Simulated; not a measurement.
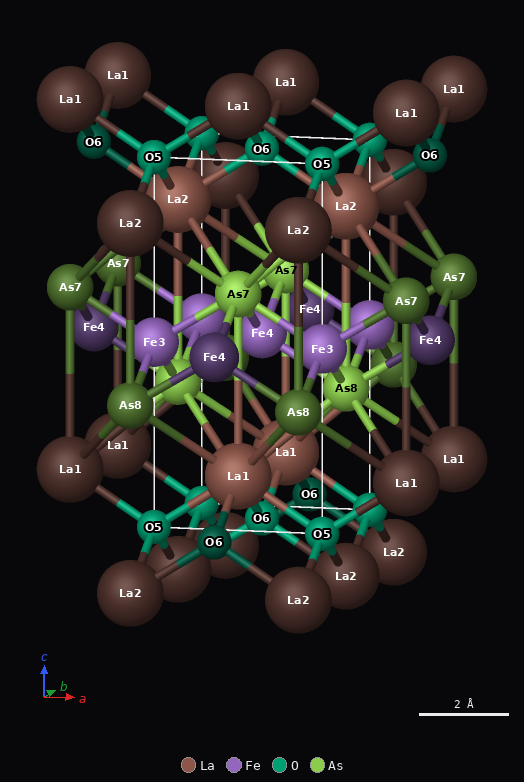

Figure 1. The input geometry (ball-and-stick view of the cell of the calculation, seen slightly off an axis; neighbours outside the cell are drawn fainter; atoms are numbered from 1 in the order of the input). An atom can appear more than once, as a periodic image.

# Single-point calculation of LaFeAsO

- system: LaFeAsO (P4/nmm, 8 atoms in the cell)
- method: DFT, PBEsol, plane waves, PAW, Ueff = 2 eV on La f, no spin polarisation

The structure was built on a prototype by a generator; it need not be a known phase. Figures and captions count atoms from 1; the log counts them from 0 in places.

Input file:
```yaml
crystal:
  lattice:
    - [3.9651185968, 0.0, 0.0]
    - [0.0, 3.9651185968, 0.0]
    - [0.0, 0.0, 8.4819944412]
  atoms:
    - { symbol: La, position: [0.5, 0.0, 0.1468521761] }
    - { symbol: La, position: [0.0, 0.5, 0.8531478239] }
    - { symbol: Fe, position: [0.0, 0.0, 0.5] }
    - { symbol: Fe, position: [0.5, 0.5, 0.5] }
    - { symbol: O, position: [0.0, 0.0, 0.0] }
    - { symbol: O, position: [0.5, 0.5, 0.0] }
    - { symbol: As, position: [0.5, 0.0, 0.6391315928] }
    - { symbol: As, position: [0.0, 0.5, 0.3608684072] }
kpoints:
  mp_grid: { grid: [8, 8, 4] }
hamiltonian:
  xc: pbesol
  hubbard: { sites: [{ species: La, l: f, u_eff: 2.0 }], double_counting: amf }
scf:
  occupations: { method: gaussian, width: 0.05 }
output:
  forces: true
  eigenvalues: true
  stress: true
accuracy: medium
```

Launch command:
```bash
dft run input.yaml --threads 8 --pin off --max-ram 14336MiB --backend cpu --events-out ev --progress --plain --runs-dir out
```

What the program printed:
```
La: projections on atomic orbitals take those of the free atom [Kr 4d10] 4f0 5s2 5p6 5d1 6s2, of charge +0.00 (hamiltonian.pseudopotentials.projection_atoms); the dataset's partial waves leave at most 1.9e-5 of an orbital's norm unspanned inside its sphere
Fe: projections on atomic orbitals take those of the free atom [Ne] 3s2 3p6 3d6 4s2, of charge +0.00 (hamiltonian.pseudopotentials.projection_atoms); the dataset's partial waves leave at most 1.1e-6 of an orbital's norm unspanned inside its sphere
O: projections on atomic orbitals take those of the free atom [He] 2s2 2p4, of charge +0.00 (hamiltonian.pseudopotentials.projection_atoms); the dataset's partial waves leave at most 1.9e-8 of an orbital's norm unspanned inside its sphere
As: projections on atomic orbitals take those of the free atom [Ar] 3d10 4s2 4p3, of charge +0.00 (hamiltonian.pseudopotentials.projection_atoms); the dataset's partial waves leave at most 1.7e-6 of an orbital's norm unspanned inside its sphere
Engine: dft, aarch64-unknown-linux-gnu
Pseudopotentials: kind: paw
Pseudopotential: La, paw, valence charge 11, recommended cutoff 420 eV (normal), La.paw
Pseudopotential: Fe, paw, valence charge 16, recommended cutoff 420 eV (normal), Fe.paw
Pseudopotential: O, paw, valence charge 6, recommended cutoff 420 eV (normal), O.paw
Pseudopotential: As, paw, valence charge 15, recommended cutoff 420 eV (normal), As.paw
Functional definition: PBEsol
  exchange = pbesol_x
  correlation = pbesol_c
Crystal: 8 atoms, lattice volume = 133.355 Å³
Basis set: ecut = 420 eV, 2637 PW (Γ), exchange–correlation on 54×54×120 points (8 copies of the dense FFT grid, shifted against one another)
Bands: 58, of which v1, the nominal top of the filled ones, is band 48 counted from 1 (47 counted from 0)
Symmetry: 16 space group operations
Space group: P4/nmm (ITA 129), of the structure as read, at distance tolerance 5.1e-5 Å
k-points: 45 of 256
Non-local potential: La, projectors of the file, l = 0: 3, l = 1: 2, l = 2: 2, l = 3: 3
Non-local potential: Fe, projectors of the file, l = 0: 3, l = 1: 2, l = 2: 3, l = 3: 1
Non-local potential: O, projectors of the file, l = 0: 2, l = 1: 2, l = 2: 1
Non-local potential: As, projectors of the file, l = 0: 2, l = 1: 2, l = 2: 3, l = 3: 1
PAW form: soft (Blöchl's): semilocal exchange-correlation on the pseudo side does not see the compensation charge
PAW frozen core: La, regenerated for the run's functional, and the local potential with it (the file was generated under x = pbe(κ = 0.804, μ = 0.2195149727645171), c = pbe(β = 0.06672455060314922))
PAW frozen core: Fe, regenerated for the run's functional, and the local potential with it (the file was generated under x = pbe(κ = 0.804, μ = 0.2195149727645171), c = pbe(β = 0.06672455060314922))
PAW frozen core: O, regenerated for the run's functional, and the local potential with it (the file was generated under x = pbe(κ = 0.804, μ = 0.2195149727645171), c = pbe(β = 0.06672455060314922))
PAW frozen core: As, regenerated for the run's functional, and the local potential with it (the file was generated under x = pbe(κ = 0.804, μ = 0.2195149727645171), c = pbe(β = 0.06672455060314922))
PAW one-centre angular grid: La, 590 points (default); XC on 64 Gauss nodes
PAW one-centre angular grid: Fe, 590 points (default); XC on 64 Gauss nodes
PAW one-centre angular grid: O, 110 points (default); XC on 64 Gauss nodes
PAW one-centre angular grid: As, 590 points (default); XC on 64 Gauss nodes
Initial density: superposition of atomic densities (chi_scale 0.1, normalization cell, long waves of neutral atoms under a Hubbard term (reshape's long-wave potential 0.52 eV rms, cloud 3.26 Å wide))
Initial wavefunctions: pseudopotential atomic-orbital guess
Functional: x = pbesol(κ = 0.804, μ = 0.12345679012345678), c = pbesol(β = 0.046)
SCF iter   1: F=—  HF=-31990.377030 eV  |F-HF|=—  |Δ(HF+E_count)|=         —  Δρ=2.98e-1  dr2=2.80e2  ethr=3.10e-3  ⟨swp⟩=7.0  Hψ=10519  notcnv=0  defer=4
preconditioner: auto → Kerker (q_TF=auto, 2.583 Å⁻¹)  [metal: Δε(μ)=0.017 eV  Ē_g=9.313 eV  σ=0.050 eV  W_gap=0.19  n_scr=38 (ndim 8)  ℏωp=24.1 eV  f_vac=0.000  D(μ)=6.41/eV (n_scr^D=54)]
SCF iter   2: F=—  HF=-32009.258108 eV  |F-HF|=—  |Δ(HF+E_count)|=    1.89e1  Δρ=5.15e-1  dr2=3.90e2  ethr=3.10e-3  ⟨swp⟩=9.2  Hψ=11474  notcnv=0  defer=111
SCF iter   3: F=—  HF=-31985.245060 eV  |F-HF|=—  |Δ(HF+E_count)|=    2.40e1  Δρ=2.26e-1  dr2=5.02e1  ethr=3.10e-3  ⟨swp⟩=5.3  Hψ=6320  notcnv=0  defer=242
SCF iter   4: F=—  HF=-31978.615644 eV  |F-HF|=—  |Δ(HF+E_count)|=    6.63e0  Δρ=3.55e-2  dr2=4.55e0  ethr=3.10e-3  ⟨swp⟩=4.9  Hψ=6272  notcnv=0  defer=228
SCF iter   5: F=—  HF=-31978.100387 eV  |F-HF|=—  |Δ(HF+E_count)|=   5.15e-1  Δρ=2.24e-2  dr2=1.84e0  ethr=3.10e-3  ⟨swp⟩=3.0  Hψ=4563  notcnv=0  defer=243
SCF iter   6: F=—  HF=-31977.932132 eV  |F-HF|=—  |Δ(HF+E_count)|=   1.68e-1  Δρ=2.13e-2  dr2=1.48e0  ethr=1.92e-3  ⟨swp⟩=2.9  Hψ=3517  notcnv=0  defer=243
SCF iter   7: F=—  HF=-31977.791938 eV  |F-HF|=—  |Δ(HF+E_count)|=   1.40e-1  Δρ=8.82e-3  dr2=4.43e-1  ethr=1.54e-3  ⟨swp⟩=2.8  Hψ=2866  notcnv=0  defer=244
SCF iter   8: F=—  HF=-31977.762682 eV  |F-HF|=—  |Δ(HF+E_count)|=   2.93e-2  Δρ=1.12e-2  dr2=4.03e-1  ethr=4.62e-4  ⟨swp⟩=2.7  Hψ=3168  notcnv=0  defer=244
SCF iter   9: F=—  HF=-31977.735319 eV  |F-HF|=—  |Δ(HF+E_count)|=   2.74e-2  Δρ=6.99e-3  dr2=1.96e-1  ethr=4.20e-4  ⟨swp⟩=2.7  Hψ=2628  notcnv=0  defer=244
SCF iter  10: F=—  HF=-31977.706708 eV  |F-HF|=—  |Δ(HF+E_count)|=   2.86e-2  Δρ=2.58e-3  dr2=9.73e-3  ethr=2.05e-4  ⟨swp⟩=3.6  Hψ=3719  notcnv=0  defer=244
SCF iter  11: F=—  HF=-31977.704947 eV  |F-HF|=—  |Δ(HF+E_count)|=   1.76e-3  Δρ=9.78e-4  dr2=1.28e-3  ethr=1.01e-5  ⟨swp⟩=2.8  Hψ=5122  notcnv=0  defer=241
SCF iter  12: F=—  HF=-31977.704729 eV  |F-HF|=—  |Δ(HF+E_count)|=   2.18e-4  Δρ=4.82e-4  dr2=3.18e-4  ethr=1.33e-6  ⟨swp⟩=2.0  Hψ=4307  notcnv=0  defer=241
SCF iter  13: F=—  HF=-31977.704698 eV  |F-HF|=—  |Δ(HF+E_count)|=   3.15e-5  Δρ=1.48e-4  dr2=3.26e-5  ethr=3.31e-7  ⟨swp⟩=2.8  Hψ=3993  notcnv=0  defer=241
SCF iter  14: F=—  HF=-31977.704698 eV  |F-HF|=—  |Δ(HF+E_count)|=   1.96e-7  Δρ=7.56e-5  dr2=7.14e-6  ethr=3.39e-8  ⟨swp⟩=2.0  Hψ=4275  notcnv=0  defer=241
SCF iter  15: F=—  HF=-31977.704697 eV  |F-HF|=—  |Δ(HF+E_count)|=   9.11e-7  Δρ=4.20e-5  dr2=3.19e-6  ethr=7.43e-9  ⟨swp⟩=2.0  Hψ=4277  notcnv=0  defer=241
SCF iter  16: F=—  HF=-31977.704697 eV  |F-HF|=—  |Δ(HF+E_count)|=   1.41e-8  Δρ=6.19e-5  dr2=5.21e-6  ethr=3.33e-9  ⟨swp⟩=2.0  Hψ=3401  notcnv=0  defer=241
SCF iter  17: F=—  HF=-31977.704696 eV  |F-HF|=—  |Δ(HF+E_count)|=   3.40e-7  Δρ=2.05e-5  dr2=5.02e-7  ethr=3.33e-9  ⟨swp⟩=2.0  Hψ=2736  notcnv=0  defer=241
SCF iter  18: F=-31977.704696 eV  HF=-31977.704696 eV  |F-HF|=9.18e-8  |Δ(HF+E_count)|=   4.55e-8  Δρ=8.12e-6  dr2=9.38e-8  ethr=1.04e-10  ⟨swp⟩=15.4  Hψ=17810  notcnv=0
SCF 1 converged in 18 iterations: F = -31977.704696 eV  dr2 = 9.38e-8
  greatest PAW one-centre occupation: 1.001 electrons in one spin orbital (limit 2), on the Fe atom at site 3 (counted from 0), in its partial waves of l = 1
```

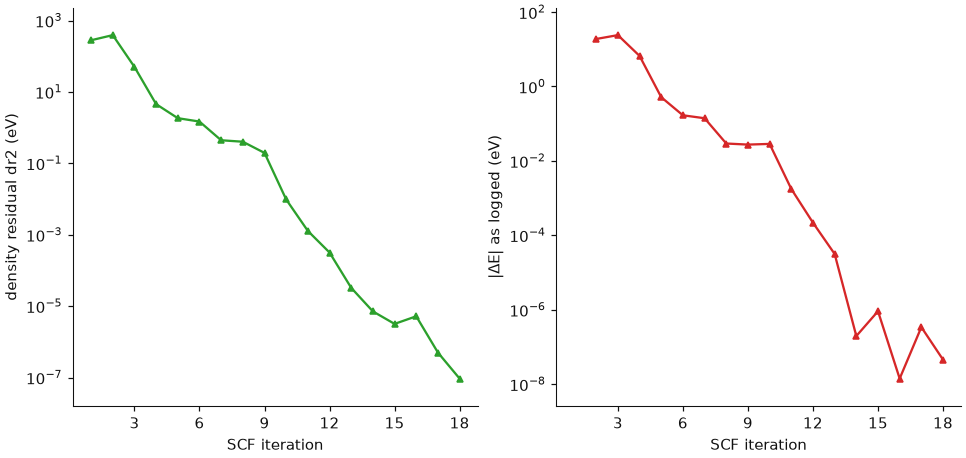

Figure 2. Convergence of the self-consistent field: density residual dr2 and size of the energy change against the SCF iteration. The residual falls almost steadily, with no more than small rises.

```
SCF converged after 18 iterations
Free energy (F): -31977.704696 eV
Harris-Foulkes:  -31977.704696 eV  (|F-HF|=9.18e-8)
Internal energy: -31977.696376 eV  (E = F + TS)
E sigma→0 (E₀):  -31977.700536 eV
Entropy (-TS):   -0.008320 eV (-1.040 meV/atom)
Fermi energy:    13.272286 eV
--- Per-component energies (eV) ---
  E_band       = -925.819160
  E_kinetic    = 1661.613831
  E_local      = -12878.410706  (includes V_loc(G=0)·N_el)
  E_nonlocal   = -604.282994
  E_hartree    = 6093.730035
  E_xc         = -820.460937
  E_vxc        = -951.471819  (∫ρ·V_xc dr)
  E_hubbard    = -0.001033  (on-site DFT+U / exact-exchange correction)
  E_vhub       = -0.002066  (the Hubbard potential's part of the band-sum identity)
  E_paw        = -17221.952613  (= ΣΔE_a)
  E_vpaw       = -340.762109  (= ΣTr[D̂ρ^β])
  E_aug_tail   = 0.006623  (compensation charges beyond the density's cutoff)
  E_ewald      = -8210.639437
  E_core_change = 2.700855  (= ΣΔE_core)
  E_smearing   = -0.008320  (= −TS)
  E_closure    = -0.000000  (closes the sum)
  Σ components = -31977.704696   (vs F -31977.704696, Δ=0.00e0)
DFT+U double counting: amf (around mean field; hamiltonian.hubbard.double_counting)
--- Forces (eV/Å), atoms counted from 1 ---
  atom   1  La     0.00000000     0.00000000    -0.00011859
  atom   2  La     0.00000000     0.00000000     0.00011859
  atom   3  Fe     0.00000000     0.00000000     0.00000000
  atom   4  Fe     0.00000000     0.00000000    -0.00000000
  atom   5  O      0.00000000     0.00000000     0.00000000
  atom   6  O      0.00000000     0.00000000     0.00000000
  atom   7  As     0.00000000     0.00000000    -0.00344761
  atom   8  As     0.00000000     0.00000000     0.00344761
  max |Σ_I F_I| component: 1.39e-16 eV/Å
--- Stress (GPa, compression-positive) ---
       -0.029330       0.000000       0.000000
        0.000000      -0.029330       0.000000
        0.000000       0.000000      -0.007648
  P = ⅓ Tr σ = -0.0221 GPa (-0.221 kbar)
--- Band table (eV; the first three rows and the last of 45) ---
  k-point 0: bands = ["-72.8014", "-72.7874", "-39.1651", "-39.1651", "-39.0907", "-39.0907", "-38.8651", "-38.8485", "-21.9367", "-21.9333", "-21.9288", "-21.9288", "-21.9277", "-21.9277", "-21.9198", "-21.9173", "-21.9137", "-21.9132", "-18.5228", "-18.2660", "-6.0393", "-4.6059", "-2.4197", "-2.4197", "-2.0073", "-1.8854", "-1.8854", "-0.7013", "1.3095", "2.5535", "8.1152", "8.5614", "8.8730", "8.8730", "8.9770", "9.7684", "9.7821", "9.7821", "10.6289", "10.6289", "10.6915", "10.6915", "11.0149", "12.5265", "13.1796", "13.2359", "13.4575", "13.4575", "13.9371", "14.6505", "15.4647", "15.5357", "16.1788", "16.1788", "16.2543", "16.4610", "16.4610", "16.6050"]
  k-point 1: bands = ["-72.8014", "-72.7874", "-39.1651", "-39.1651", "-39.0907", "-39.0907", "-38.8651", "-38.8485", "-21.9367", "-21.9333", "-21.9288", "-21.9288", "-21.9277", "-21.9277", "-21.9198", "-21.9173", "-21.9137", "-21.9132", "-18.5227", "-18.2661", "-6.0379", "-4.6059", "-2.4198", "-2.4198", "-2.0427", "-1.8854", "-1.8854", "-0.6254", "1.2381", "2.5885", "7.9240", "8.5562", "8.8562", "8.8562", "9.1653", "9.8299", "9.8736", "9.8736", "10.3882", "10.3882", "10.8655", "10.8655", "11.0150", "12.5915", "13.2351", "13.2454", "13.4540", "13.4540", "13.9371", "14.4125", "15.1200", "15.7806", "16.0158", "16.0158", "16.2533", "16.5651", "16.5651", "16.6146"]
  k-point 2: bands = ["-72.8014", "-72.7874", "-39.1651", "-39.1651", "-39.0907", "-39.0907", "-38.8651", "-38.8485", "-21.9367", "-21.9333", "-21.9288", "-21.9288", "-21.9277", "-21.9277", "-21.9198", "-21.9173", "-21.9137", "-21.9132", "-18.5226", "-18.2663", "-6.0365", "-4.6059", "-2.4198", "-2.4198", "-2.0756", "-1.8853", "-1.8853", "-0.5486", "1.1656", "2.6213", "7.7831", "8.5512", "8.8406", "8.8406", "9.2849", "9.9127", "10.0617", "10.0617", "10.1473", "10.1473", "10.9416", "10.9416", "11.0150", "12.6624", "13.2341", "13.3452", "13.4507", "13.4507", "13.9371", "14.1567", "14.9233", "15.8729", "15.9099", "15.9099", "16.2524", "16.6109", "16.6109", "16.6223"]
  k-point 44: bands = ["-72.7942", "-72.7942", "-39.1750", "-39.1750", "-39.0835", "-39.0835", "-38.8561", "-38.8561", "-21.9328", "-21.9328", "-21.9325", "-21.9325", "-21.9291", "-21.9291", "-21.9192", "-21.9192", "-21.9129", "-21.9129", "-18.2632", "-18.2632", "-6.4149", "-6.4149", "-2.4076", "-2.4076", "-2.3441", "-2.3441", "-0.1706", "-0.1706", "2.5279", "2.5279", "7.9044", "7.9044", "8.6226", "8.6226", "10.2309", "10.2309", "10.2562", "10.2562", "10.4879", "10.4879", "11.1767", "11.1767", "11.8305", "11.8305", "11.8978", "11.8978", "12.7746", "12.7746", "13.1021", "13.1021", "14.2169", "14.2169", "16.2531", "16.2531", "16.3856", "16.3856", "16.5242", "16.5242"]
Occupation matrices written to [file]
```

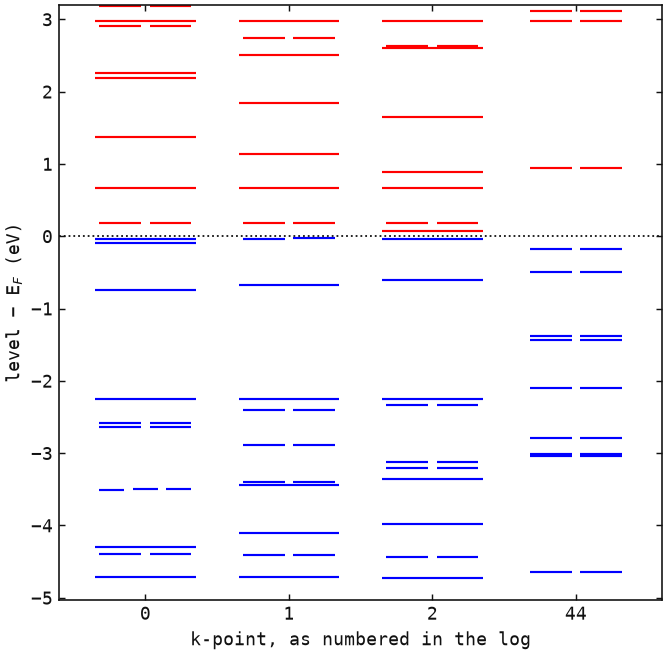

Figure 3. Kohn–Sham levels near the Fermi level (dotted) at the few k-points that the log prints; levels within 0.02 eV of each other stand side by side. The system is metallic on the full mesh.

Results in brief:

```csv
quantity,value
outcome,converged
space group (tolerance 0.01 Å),P4/nmm (129)
electrons treated,96
free energy,−31977.7047 eV
Fermi energy,13.272 eV
gap on the k-point mesh,none (metallic)
pressure,−0.02 GPa
largest force (length of the vector),0.003 eV/Å
hardware,"8 threads of Arm Neoverse V1, 24 GiB of memory available, shared host"
wall time,10 s (CPU time 75 s)
peak memory,1.2 GiB
```

Settings chosen away from the usual ones: accuracy set to medium; hamiltonian.hubbard set to {"sites": [{"species": "La", "l": "f", "u_eff": 2.0}], "double_counting": "amf"}; basis.ecutwfc removed. The run has no spin polarisation, so a magnetic state may lie lower.
